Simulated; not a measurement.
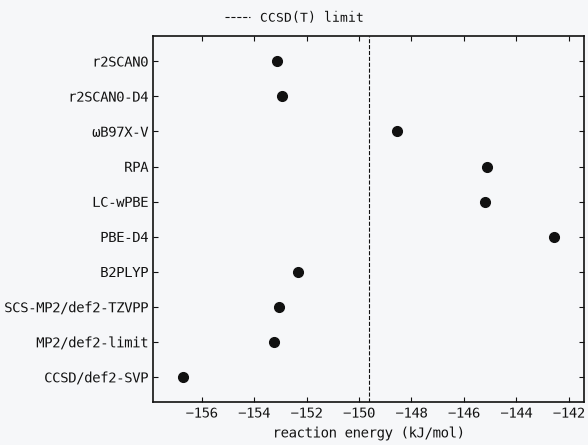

Electronic reaction energy of C₂H₅AlS ([CH3][Al]1[CH2][S]1) + HCl (Cl) → CH₂AlClS ([Cl][Al]1[CH2][S]1) + CH₄ (C) (SMILES in brackets) at several levels (functionals in def2-TZVPP unless a basis is named), isolated molecules at PBE0-D4 triple-zeta geometries, minima by their frequencies, no zero-point or thermal terms. The line is frozen-core CCSD(T) at the basis limit (MP2 extrapolated from triple and quadruple zeta, plus CCSD(T) less MP2 in a smaller set). RPA and B2PLYP hold a correlation term that converges slowly with the basis, so part of the distance to the limit is basis error. No dispersion term is added to r2SCAN0, LC-wPBE and B2PLYP. The distance of SCS-MP2/def2-TZVPP and CCSD/def2-SVP to the limit includes basis error.

Q: What do zero-point energy and temperature add?

A: Zero-point change 10.4 kJ/mol; at 298.15 K and 1 bar the CCSD(T) limit plus thermal terms gives an enthalpy of reaction of −140.7 and a free energy of −134.0 kJ/mol (harmonic PBE0-D4 modes, ideal gas).

Q: Give the values.

A:
```csv
level,kJ/mol,less CCSD(T) limit
r2SCAN0,−153.1,−3.5
r2SCAN0-D4,−152.9,−3.3
ωB97X-V,−148.6,1.0
RPA,−145.1,4.5
LC-wPBE,−145.2,4.4
PBE-D4,−142.5,7.1
B2PLYP,−152.3,−2.7
SCS-MP2/def2-TZVPP,−153.0,−3.4
MP2/def2-limit,−153.3,−3.6
CCSD/def2-SVP,−156.7,−7.1
CCSD(T) limit,−149.6,0.0
```
